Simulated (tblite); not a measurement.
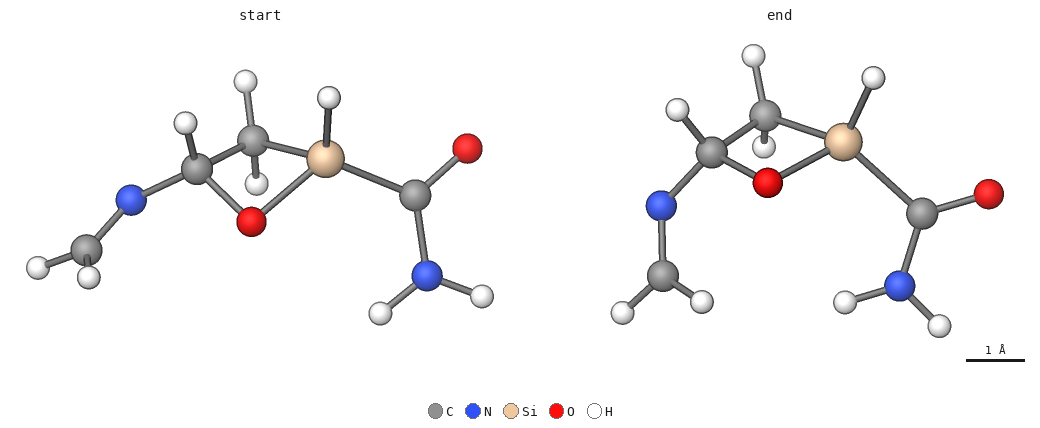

The structure of C$_{4}$H$_{8}$N$_{2}$O$_{2}$Si before (left) and after (right) a relaxation, at one scale.

A ball-and-stick model, seen face on.

All numbers below come from tblite, GFN2-xTB geometry optimisation, gas phase. 

Q: Describe what moved and what it gained.

A: After 104 geometry steps the energy has fallen by 165.6 kJ/mol. The largest move after the best rigid fit is that of an H atom, 1.72 Å. By element the largest moves are H 1.72 Å, C 1.09 Å, O 0.88 Å, N 0.85 Å, Si 0.30 Å. Among the contacts that change: C–Si 1.811 → 1.915 Å, C–N 1.425 → 1.351 Å, C–O 1.384 → 1.446 Å, C–Si 1.858 → 1.910 Å. Among the angles between lasting bonds that change: C–C–O 88.6° → 99.9°, C–Si–O 69.5° → 79.3°, C–Si–C 113.3° → 120.9°. Among other motions, torsion angles change about C–N by about 45°, C–O by about 30°, C–C by about 30°. Cost: 0.67 s on 1 thread of Intel(R) Xeon(R) 6975P-C, on a shared host.
